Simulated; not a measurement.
```yaml
atoms:
  - { symbol: C, position_ang: [0.1910, -1.3770, -1.9129] }
  - { symbol: C, position_ang: [1.1018, -0.6227, -0.9493] }
  - { symbol: Sn, position_ang: [2.0108, -1.9495, 0.5896] }
  - { symbol: Sn, position_ang: [3.5583, -2.4358, 2.6760] }
  - { symbol: H, position_ang: [0.7339, -2.1592, -2.4680] }
  - { symbol: H, position_ang: [-0.2446, -0.6916, -2.6607] }
  - { symbol: H, position_ang: [-0.6502, -1.8634, -1.3923] }
  - { symbol: H, position_ang: [1.9483, -0.1464, -1.4671] }
  - { symbol: H, position_ang: [0.5596, 0.1545, -0.3896] }
  - { symbol: H, position_ang: [3.2059, -0.7675, 1.6396] }
```

Geometry: B3LYP-D3(BJ)/def2-SVP; core potentials replace the inner electrons of Sn.

Level of theory: isolated molecule in a Gaussian basis; Kohn-Sham density functional theory, functional PBE0.

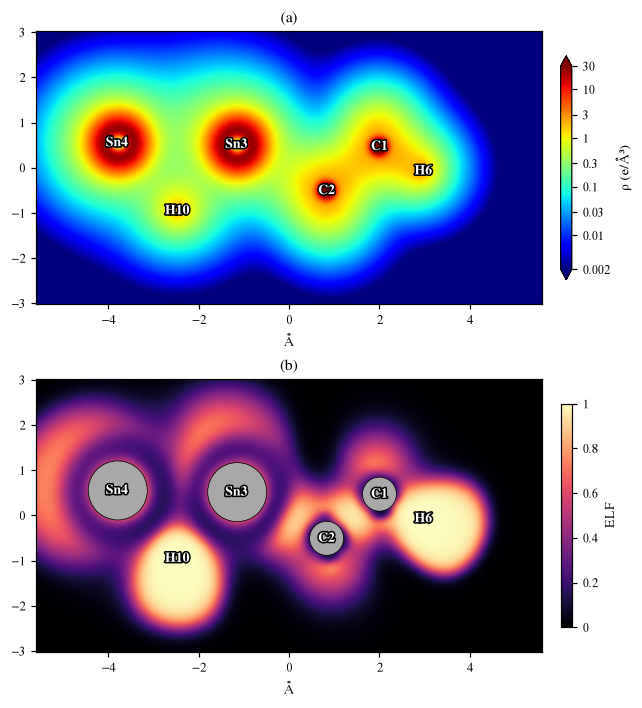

C$_{2}$H$_{6}$Sn$_{2}$. (a) electron density; (b) ELF on the plane of atoms Sn4, Sn3 and H10. Grey discs cover the atomic cores in the ELF map.

Describe what can be read from this map.

Answer.
- Atoms in the plane: C, Sn and H.
- C–C (1.53 Å): the density is about 1.6 e/Å³ at the midpoint; the ELF peaks at about 0.95 between the atoms: a covalent bond.
- C–Sn (2.23 Å): ρ at the midpoint is about 0.63 e/Å³; the ELF peaks at about 0.90 in the valence shell of C, 0.8 Å from its nucleus, and drops to about 0.20 between the two atoms.
- Sn–Sn (2.64 Å): the density is about 0.36 e/Å³ at the midpoint; the ELF is about 0.30 at the midpoint.
- C–H (1.10 Å): the density is about 1.9 e/Å³ at the midpoint; the ELF climbs to about 1 towards the hydrogen, as it does in any bond to H; an ordinary covalent bond to hydrogen.
- Sn–H (1.98 Å): ρ is about 0.58 e/Å³ halfway; the ELF climbs to about 1 towards the hydrogen.

Cost: the run behind this (10 atoms in its input) needed 14 s of wall time on 2 threads of Intel Xeon at 2.7 GHz. Launch command: `dft run input.yaml --threads 2 --pin off --max-ram 4350MiB --events-out events.jsonl --progress --plain --runs-dir runs`. The host was shared with other jobs. The program was a development build.
